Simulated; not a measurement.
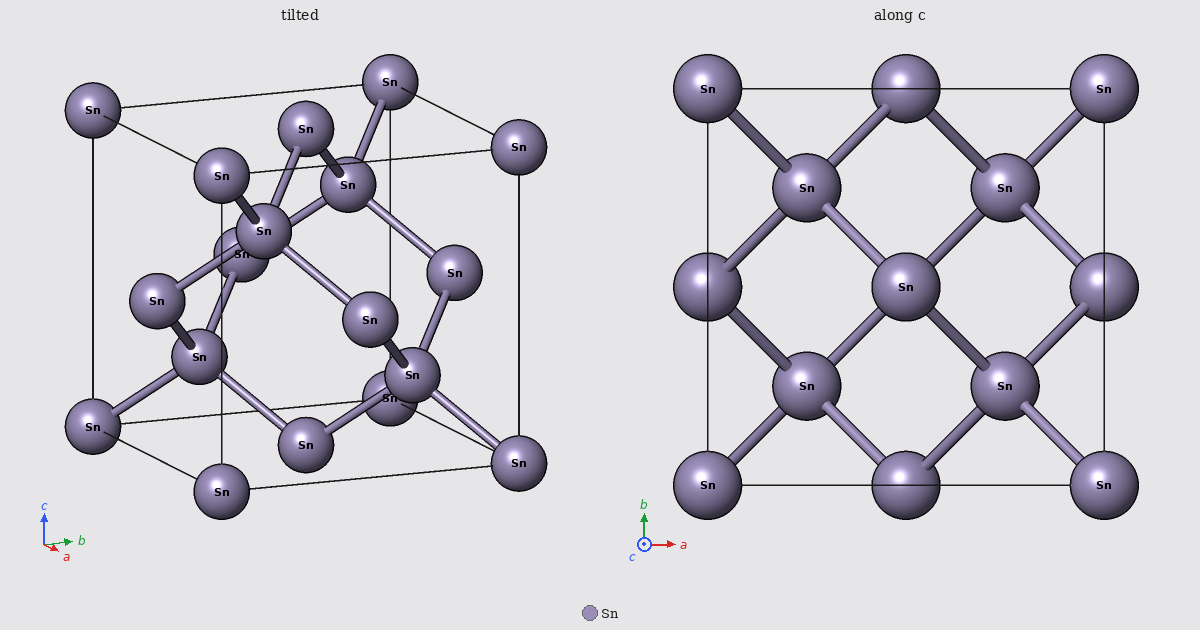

Ball-and-stick representation of a periodic structure, projected slightly off an axis and along the c axis. The conventional unit cell is drawn as a box.

Sn, diamond, space group Fd-3m (No. 227), a = 6.656 Å, b = 6.656 Å, c = 6.656 Å, α = 90.00°, β = 90.00°, γ = 90.00°. The model was built from a structure type filled with this element by a generator (whether the element takes this form wasn't checked). Earlier steps of the study may have refined or changed the cell and positions. It went into a calculation with the program.

This one geometry was computed with an electronic-structure code (DFT, plane waves, PAW) at three levels of theory: PBE with spin-orbit coupling, PBE and r2SCAN.

Which level gives the highest pressure at this volume, and what does that say about its equilibrium volume?

Highest: PBE with spin-orbit coupling (0.0 GPa) and PBE (0.0 GPa), which points to the largest equilibrium volume. Lowest, with the smallest volume: r2SCAN (-1.6 GPa). Levels within 0.5 GPa of each other can't be told apart.

How does the band gap change with the level of theory?

All levels give a metal.

Collect the results in a table.

| level | cutoff (eV) | k-mesh of the run's cell | gap (eV) | pressure (GPa) |
| --- | --- | --- | --- | --- |
| PBE with spin-orbit coupling | 600 | 12×12×12 | metal | 0.0 |
| PBE | 420 | 12×12×12 | metal | 0.0 |
| r2SCAN | 500 | 12×12×12 | metal | -1.6 |

Gaps are taken on the k-mesh or band path of each run.

Wall times with 2 atoms in the input: PBE single point, 2.7 s on 2 threads; r2SCAN single point, 6.8 s on 2 threads; PBE single point with spin-orbit coupling, 20 s on 4 threads. The processor wasn't recorded. This isn't a like-for-like benchmark. The program was a development build.
